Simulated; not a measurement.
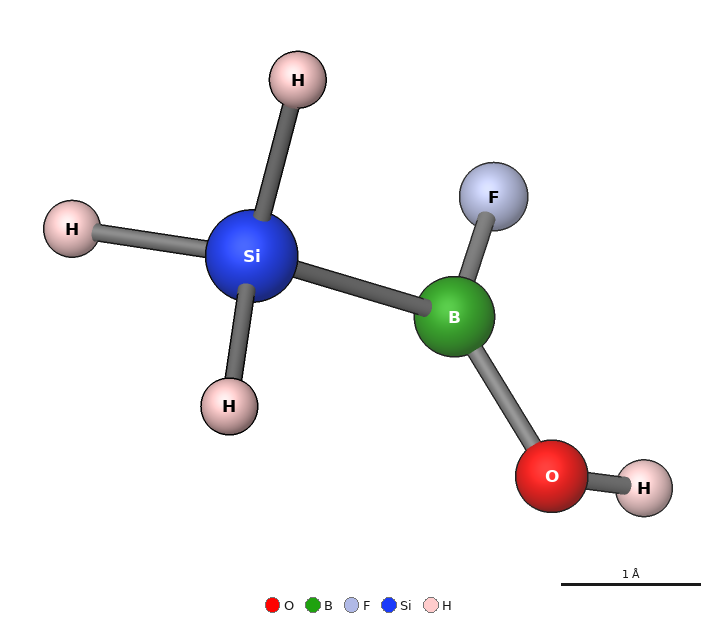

The computed structure is the end point of a PBE0-D4/def2-TZVP optimisation. No frequency run is at hand to confirm it as a minimum.

Give the formula.

Answer. BFH₄OSi, 8 atoms: 1 boron, 1 fluorine, 4 hydrogen, 1 oxygen and 1 silicon.

How many atoms are distinct by symmetry?

Answer. 7: 1 O, 1 B, 1 F, 1 Si, 2 H, 1 H, 1 H.

Which point group does it belong to?

Answer. Cs.

Time and hardware: the PBE0-D4/def2-TZVP run behind this (8 atoms in its input) took 53 s of wall time on 2 threads of Arm Neoverse V2. The host was shared, and the program was a development build.
